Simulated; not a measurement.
SnH₃Cl₂: several calculations on one system

## 1. Relaxation

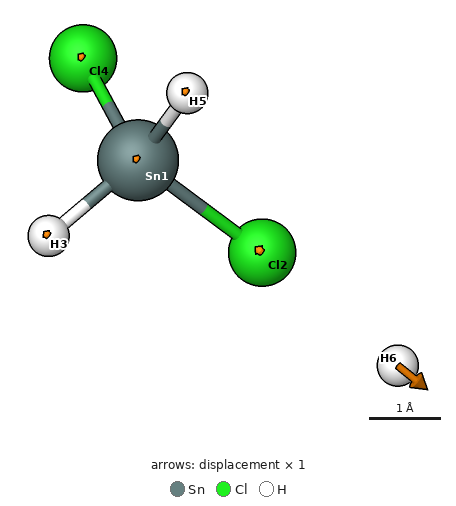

This is a relaxation of SnH₃Cl₂ (multiplicity 2). The starting structure is drawn; orange arrows show the displacements, at their true length. The two geometries are superimposed by the best rigid fit.

A ball-and-stick model, seen from a free direction.

The run was meant to prepare an end point of a later path (reaction) calculation, from a guessed geometry; whether the relaxed structure still is that end point isn't judged here.

Computed with an electronic-structure code, UKS PBE0-D4/def2-SVP. Set-up: collinear spin; force threshold 0.03 eV/Å; at most 50 steps.

Which element moves most?

Hydrogen: up to 0.59 Å, against 0.15 Å for chlorine.

What did the optimiser do to the structure, and how much energy did it gain?

Over 7 geometry steps the energy falls by 0.039 eV. The largest force component goes from 0.67 to 0.0017 eV/Å. The largest move after the best rigid fit is that of H6, 0.59 Å. Largest moves by element: H 0.59 Å, Cl 0.15 Å, Sn 0.10 Å. Among the contacts that change: Sn1–Cl2 2.390 → 2.343 Å.

Limits of the set-up: the start holds two separate molecules, 2.6 Å apart at their closest, whose relative position is a soft coordinate.

## 2. Relaxation

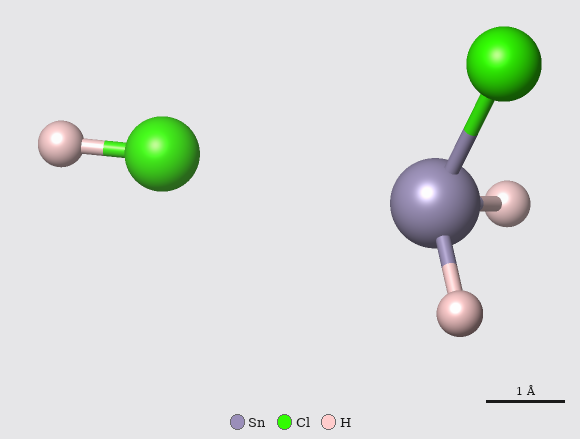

Starting structure of SnH3Cl2 (multiplicity 2). A ball-and-stick model, seen at a tilt.

The run was meant to prepare an end point of a later path (reaction) calculation, from a guessed geometry; whether the relaxed structure still is that end point isn't judged here.

These are results of an electronic-structure code, UKS PBE0-D4/def2-SVP, not measurements.

Input file:
```yaml
crystal:
  periodic: [false, false, false]
  atoms:
    - { symbol: Sn, position_ang: [0.024561, -0.041617, -0.229305] }
    - { symbol: Cl, position_ang: [-0.026161, 0.045062, 3.378227] }
    - { symbol: H, position_ang: [1.619171, 0.05248, -0.903064] }
    - { symbol: Cl, position_ang: [-1.093258, 1.894483, -1.021975] }
    - { symbol: H, position_ang: [-0.854261, -1.37555, -0.903001] }
    - { symbol: H, position_ang: [0.016148, -0.028058, 4.707818] }
magnetization:
  spin_polarized: true
  initial_magnetization: 1
basis:
  gaussian: { orbitals: def2-SVP }
hamiltonian:
  xc: pbe0
  dispersion: d4
relax:
  f_tol: 0.03
  max_steps: 50
output:
  orbitals: {}
```

Run as
```bash
dft run input.yaml --threads 2 --pin off --max-ram 3072MiB --backend cpu --events-out ev --progress --plain --runs-dir out
```

### Where does the relaxation end?

Cl2 moves most after the best rigid fit: 0.10 Å. Largest moves by element: Cl 0.10 Å, H 0.05 Å, Sn 0.03 Å. Some distances before and after: Cl2–H6 1.332 → 1.288 Å. After 3 geometry steps the energy has fallen by 2.78 kJ/mol. Largest force component: 1.2 eV/Å at the start, 0.0044 eV/Å at the end. Cost: 13 s on 2 threads of Arm Neoverse V2, with other jobs on the host, peak memory 0.23 GiB.

Step by step:

```
step  E − E(0), kJ/mol  largest force component, eV/Å
   0              0.00                         1.2349
   1             -2.36                         0.5257
   2             -2.76                         0.0482
   3             -2.78                         0.0044
```

The structure at the end:

```xyz
6

Sn    0.0197   -0.0331   -0.2595
Cl    0.0028   -0.0065    3.4608
H     1.6169    0.0581   -0.9268
Cl   -1.0952    1.8979   -1.0680
H    -0.8580   -1.3707   -0.9268
H    -0.0001    0.0011    4.7490
```

The end point in the same view:

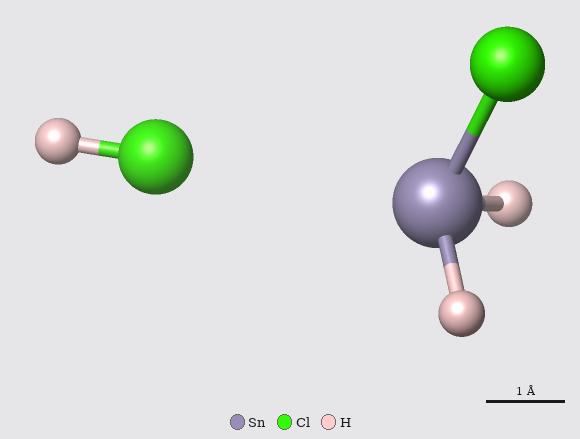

Limits of the set-up: the start holds two separate molecules, 3.6 Å apart at their closest, whose relative position is a soft coordinate.

## 3. Path

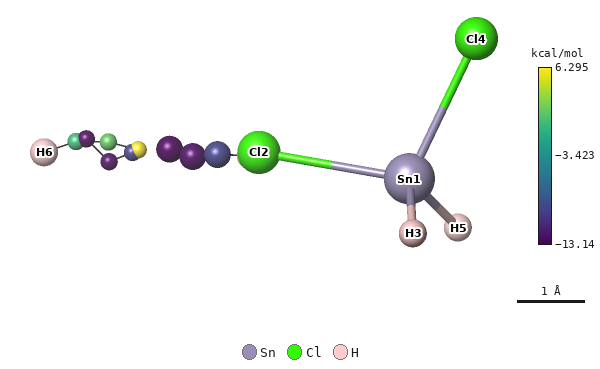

NEB run on SnH$_{3}$Cl$_{2}$ (multiplicity 2), made up at the start of SnH$_{2}$Cl$_{2}$ and H. Images are numbered from 0 (start) to 6 (end). The start is drawn whole; smaller spheres mark the moving atoms (Cl, H) in the later images, joined by lines and coloured by the energy of the image relative to the start. The picture is a ball-and-stick view, seen from a free direction.

All numbers below come from an electronic-structure code, UKS PBE0-D4/def2-SVP. Run with 5 movable images; climbing image; force threshold 0.03 eV/Å; iteration limit 60; starting path through a guess of the saddle point.

Question: What moves, how far, and at what cost in energy?

Answer: Breaking: Sn1–Cl2 (2.34 → 2.47 at the top → 3.72 Å). Forming: Cl2–H6 (3.31 → 1.73 at the top → 1.29 Å). The energy climbs by 6.3 kcal/mol to image 3 and then falls by 19.4 kcal/mol, so the end point sits at −13.1 kcal/mol. The band converged in 9 iterations. The largest component of the band force went from 3.7 to 0.027 eV/Å. The climbing image converged on the top of the path. Its vibrational analysis gives one imaginary mode (846i cm⁻¹), as a transition state must have.

Limits of the set-up: the start holds two separate molecules, 3.3 Å apart at their closest, whose relative position is a soft coordinate.

The run took 2.3 min on 2 threads of Arm Neoverse V2, on a shared host, peak memory 0.23 GiB.
